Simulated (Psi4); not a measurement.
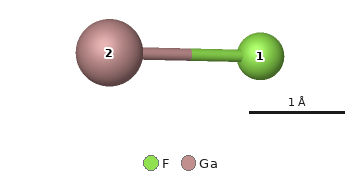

*The input geometry (ball-and-stick view, seen at an oblique angle; atoms are numbered from 1 in the order of the input). Sticks mark near contacts.*

Bond lengths as drawn: F–Ga 1.80 Å.

# Property calculation, with input and output: GaF

The run: property calculation of GaF, SMILES [F][Ga]. Method and program: B3LYP/cc-pVDZ, RKS (Psi4 1.11).

The geometry comes from this level: GFN2-xTB.

### Input file (fga.inp)
```
memory 1.6 GB

molecule {
  0 1
  F      0.000000     0.000000     0.000000
  Ga     0.000000     0.000000     1.799150
  symmetry c1
}

set puream true
set scf_type pk
set dft_radial_points 99
set dft_spherical_points 590

E, wfn = energy("b3lyp/cc-pVDZ", return_wfn=True)
oeprop(wfn, "DIPOLE", "QUADRUPOLE", "MULLIKEN_CHARGES", "LOWDIN_CHARGES")
print_variables()
```

Launched with:
```bash
psi4 fga.inp fga.out -n 1
```

### Output
```
Psi4 1.11 release

   => Loading Basis Set <=

    Name: CC-PVDZ
    Role: ORBITAL
    Keyword: BASIS

         ---------------------------------------------------------
                                   SCF
                              RKS Reference
                        1 Threads,   1525 MiB Core
         ---------------------------------------------------------

  ==> Geometry <==

    Molecular point group: c1
    Full point group: C_inf_v

    Geometry (in Angstrom), charge = 0, multiplicity = 1:

       Center              X                  Y                   Z               Mass
    ------------   -----------------  -----------------  -----------------  -----------------
         F            0.000000000000     0.000000000000    -1.410393959297    18.998403162730
         GA           0.000000000000     0.000000000000     0.388756040703    68.925573500000

  Running in c1 symmetry.

  Rotational constants: A = ************  B =      0.34968  C =      0.34968 [cm^-1]
  Rotational constants: A = ************  B =  10483.16176  C =  10483.16176 [MHz]
  Nuclear repulsion =   82.061218784942895

  Charge       = 0
  Multiplicity = 1
  Electrons    = 40
  Nalpha       = 20
  Nbeta        = 20

  ==> Algorithm <==

  SCF Algorithm Type is PK.
  DIIS enabled.
  MOM disabled.
  Fractional occupation disabled.
  Guess Type is SAD.
  Energy threshold   = 1.00e-06
  Density threshold  = 1.00e-06
  Integral threshold = 1.00e-12

  ==> Primary Basis <==

  Basis Set: CC-PVDZ
    Blend: CC-PVDZ
    Number of shells: 17
    Number of basis functions: 41
    Number of Cartesian functions: 44
    Spherical Harmonics?: true
    Max angular momentum: 2

  ==> DFT Potential <==

   => LibXC <=

    Version 7.1.2

   => Composite Functional: B3LYP <=

    B3LYP Hyb-GGA Exchange-Correlation Functional

    Deriv               =              1
    GGA                 =           TRUE
    Meta                =          FALSE

    Exchange Hybrid     =           TRUE
    MP2 Hybrid          =          FALSE

   => Exchange Functionals <=

    0.0800   Slater exchange
    0.7200         Becke 88

   => Exact (HF) Exchange <=

    0.2000               HF

   => Correlation Functionals <=

    0.1900   Vosko, Wilk & Nusair (VWN5_RPA)
    0.8100   Lee, Yang & Parr

   => LibXC Density Thresholds  <==

    XC_HYB_GGA_XC_B3LYP:  1.00E-15

   => Molecular Quadrature <=

    Radial Scheme          =       TREUTLER
    Pruning Scheme         =           NONE
    Nuclear Scheme         =       TREUTLER

    Blocking Scheme        =         OCTREE
    BS radius alpha        =              1
    Pruning alpha          =              1
    Radial Points          =             99
    Spherical Points       =            590
    Total Points           =         110828
    Total Blocks           =            908
    Max Points             =            256
    Max Functions          =             41
    Weights Tolerance      =       1.00E-15

  ==> Integral Setup <==

  Using in-core PK algorithm.
   Calculation information:
      Number of atoms:                   2
      Number of AO shells:              17
      Number of primitives:            112
      Number of atomic orbitals:        44
      Number of basis functions:        41

      Integral cutoff                 1.00e-12
      Number of threads:                 1

  Performing in-core PK
  Using 742182 doubles for integral storage.
  We computed 11781 shell quartets total.
  Whereas there are 11781 unique shell quartets.

  ==> DiskJK: Disk-Based J/K Matrices <==

    J tasked:                  Yes
    K tasked:                  Yes
    wK tasked:                  No
    Memory [MiB]:             1017
    Schwarz Cutoff:          1E-12

  Cached 100.0% of DFT collocation blocks in 0.124 [GiB].

  Minimum eigenvalue in the overlap matrix is 6.7070654728E-02.
  Reciprocal condition number of the overlap matrix is 2.5424895970E-02.
    Using symmetric orthogonalization.

  ==> Pre-Iterations <==

  SCF Guess: Superposition of Atomic Densities via on-the-fly atomic UHF (no occupation information).

   -------------------------
    Irrep   Nso     Nmo
   -------------------------
     A         41      41
   -------------------------
    Total      41      41
   -------------------------

  ==> Iterations <==

                        Total Energy        Delta E     RMS |[F,P]|

   @RKS iter SAD: -2020.58750697677056   -2.02059e+03   0.00000e+00
   @RKS iter   1: -2024.36225286590889   -3.77475e+00   2.02843e-02 ADIIS/DIIS
   @RKS iter   2: -2024.59144472198159   -2.29192e-01   1.69960e-02 ADIIS/DIIS
   @RKS iter   3: -2024.77078778962618   -1.79343e-01   2.32929e-03 ADIIS/DIIS
   @RKS iter   4: -2024.77144167935012   -6.53890e-04   2.17722e-03 ADIIS/DIIS
   @RKS iter   5: -2024.77420011855338   -2.75844e-03   1.86714e-04 ADIIS/DIIS
   @RKS iter   6: -2024.77422579752647   -2.56790e-05   1.27548e-05 DIIS
   @RKS iter   7: -2024.77422590085803   -1.03332e-07   1.42750e-06 DIIS
   @RKS iter   8: -2024.77422590210563   -1.24760e-09   6.13751e-08 DIIS
  Energy and wave function converged.

  ==> Post-Iterations <==

   Electrons on quadrature grid:
      Ntotal   =   39.9999995670 ; deviation = -4.330e-07

    Orbital Energies [Eh]
    ---------------------

    Doubly Occupied:

       1A   -372.605153     2A    -45.965209     3A    -40.718728
       4A    -40.718728     5A    -40.716475     6A    -24.629455
       7A     -5.521649     8A     -3.804868     9A     -3.804868
      10A     -3.798427    11A     -1.101116    12A     -0.852514
      13A     -0.852514    14A     -0.847862    15A     -0.847862
      16A     -0.842835    17A     -0.430237    18A     -0.356626
      19A     -0.356626    20A     -0.278207

    Virtual:

      21A     -0.056485    22A     -0.056485    23A      0.027069
      24A      0.179585    25A      0.232283    26A      0.232283
      27A      0.294019    28A      0.326967    29A      0.326967
      30A      0.377388    31A      0.377388    32A      0.491522
      33A      1.291806    34A      1.291806    35A      1.331162
      36A      2.168887    37A      3.626461    38A      3.626463
      39A      3.642331    40A      3.642331    41A      3.702301

    Final Occupation by Irrep:
              A
    DOCC [    20 ]
    NA   [    20 ]
    NB   [    20 ]

  @RKS Final Energy: -2024.77422590210563

   => Energetics <=

    Nuclear Repulsion Energy =             82.0612187849428949
    One-Electron Energy =               -2987.0438535255034367
    Two-Electron Energy =                 949.0715248335204706
    DFT Exchange-Correlation Energy =     -68.8631159950655416
    Empirical Dispersion Energy =           0.0000000000000000
    VV10 Nonlocal Energy =                  0.0000000000000000
    Total Energy =                      -2024.7742259021056270

Computation Completed

Properties will be evaluated at   0.000000,   0.000000,   0.000000 [a0]

Properties computed using the SCF density matrix

 Multipole Moments:

 ------------------------------------------------------------------------------------
     Multipole            Electronic (a.u.)      Nuclear  (a.u.)        Total (a.u.)
 ------------------------------------------------------------------------------------

 L = 1.  Multiply by 2.5417464519 to convert [e a0] to [Debye]
 Dipole X            :          0.0000000            0.0000000            0.0000000
 Dipole Y            :          0.0000000            0.0000000            0.0000000
 Dipole Z            :          2.0289416           -1.2134090            0.8155327
 Magnitude           :                                                    0.8155327

 ------------------------------------------------------------------------------------

	total time  =          6 seconds =       0.10 minutes

Properties will be evaluated at   0.000000,   0.000000,   0.000000 [a0]
OEProp: No title given, name of density matrix used for the following properties is 'SCF density'

 Multipole Moments:

 ------------------------------------------------------------------------------------
     Multipole            Electronic (a.u.)      Nuclear  (a.u.)        Total (a.u.)
 ------------------------------------------------------------------------------------

 L = 1.  Multiply by 2.5417464519 to convert [e a0] to [Debye]
 Dipole X            :          0.0000000            0.0000000            0.0000000
 Dipole Y            :          0.0000000            0.0000000            0.0000000
 Dipole Z            :          2.0289416           -1.2134090            0.8155327
 Magnitude           :                                                    0.8155327

 L = 2.  Multiply by 1.3450342976 to convert [e a0^2] to [Debye ang]
 Quadrupole XX       :        -14.0802462            0.0000000          -14.0802462
 Quadrupole XY       :         -0.0000000            0.0000000           -0.0000000
 Quadrupole XZ       :          0.0000000            0.0000000            0.0000000
 Quadrupole YY       :        -14.0802462            0.0000000          -14.0802462
 Quadrupole YZ       :          0.0000000            0.0000000            0.0000000
 Quadrupole ZZ       :        -99.2507088           80.6631021          -18.5876067
 Traceless XX        :         28.3901542          -26.8877007            1.5024535
 Traceless YY        :         28.3901542          -26.8877007            1.5024535
 Traceless ZZ        :        -56.7803084           53.7754014           -3.0049070

 ------------------------------------------------------------------------------------
  Mulliken Charges: (a.u.)
   Center  Symbol    Alpha    Beta     Spin     Total
       1     F     4.69700  4.69700  0.00000 -0.39400
       2    GA    15.30300 15.30300  0.00000  0.39400

   Total alpha = 20.00000, Total beta = 20.00000, Total charge = -0.00000

  Lowdin Charges: (a.u.)
   Center  Symbol    Alpha    Beta     Spin     Total
       1     F     4.60255  4.60255  0.00000 -0.20509
       2    GA    15.39745 15.39745  0.00000  0.20509

  Total alpha = 20.00000, Total beta = 20.00000, Total charge = -0.00000

  Variable Map:
  ----------------------------------------------------------------------------
  "CURRENT ENERGY"              =>   -2024.774225902106
  "CURRENT REFERENCE ENERGY"    =>   -2024.774225902106
  "DD SOLVATION ENERGY"         =>       0.000000000000
  "DFT FUNCTIONAL TOTAL ENERGY" =>   -2024.774225902106
  "DFT TOTAL ENERGY"            =>   -2024.774225902106
  "DFT VV10 ENERGY"             =>       0.000000000000
  "DFT XC ENERGY"               =>     -68.863115995066
  "GRID ELECTRONS ALPHA"        =>      19.999999783516
  "GRID ELECTRONS BETA"         =>      19.999999783516
  "GRID ELECTRONS TOTAL"        =>      39.999999567033
  "NUCLEAR REPULSION ENERGY"    =>      82.061218784943
  "ONE-ELECTRON ENERGY"         =>   -2987.043853525503
  "PCM POLARIZATION ENERGY"     =>       0.000000000000
  "PE ENERGY"                   =>       0.000000000000
  "SCF ITERATION ENERGY"        =>   -2024.774225902106
  "SCF ITERATIONS"              =>       8.000000000000
  "SCF TOTAL ENERGY"            =>   -2024.774225902106
  "TWO-ELECTRON ENERGY"         =>     949.071524833520
  "XC GRID RADIAL POINTS"       =>      99.000000000000
  "XC GRID SPHERICAL POINTS"    =>     590.000000000000
  "XC GRID TOTAL POINTS"        =>  110828.000000000000

  Array Variable Map:
  ----------------------------------------------------------------------------
  "CURRENT DIPOLE"              =>       0.000000000000 ... 0.815532673237 1 by 3
  "DIPOLE"                      =>       0.000000000000 ... 0.815532673237 1 by 3
  "QUADRUPOLE"                  =>     -14.080246238401 ... -18.587606736095 1 by 6
  "SCF DIPOLE"                  =>       0.000000000000 ... 0.815532673237 1 by 3
  "SCF TOTAL ENERGIES"          =>   -2020.587506976771 ... -2024.774225902106 1 by 9

    Psi4 run time: 0:00:05.61
```

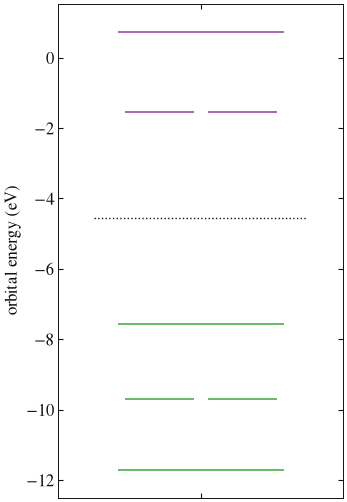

*Orbital energies near the frontier; the dotted line parts filled from empty levels, and levels within 0.02 eV of each other stand side by side.*

Highest filled −7.57 eV, lowest empty −1.54 eV, 6.03 eV apart.

### Key numbers

```tsv
quantity	value
outcome	converged
total energy	−2024.774226 hartree
basis functions	41
HOMO	−7.57 eV
LUMO	−1.54 eV
dipole moment	2.07 D
hardware	1 thread of Intel Xeon (Sapphire Rapids), 64 GiB of memory available, shared host
wall time	6.9 s
peak memory	0.54 GiB
```
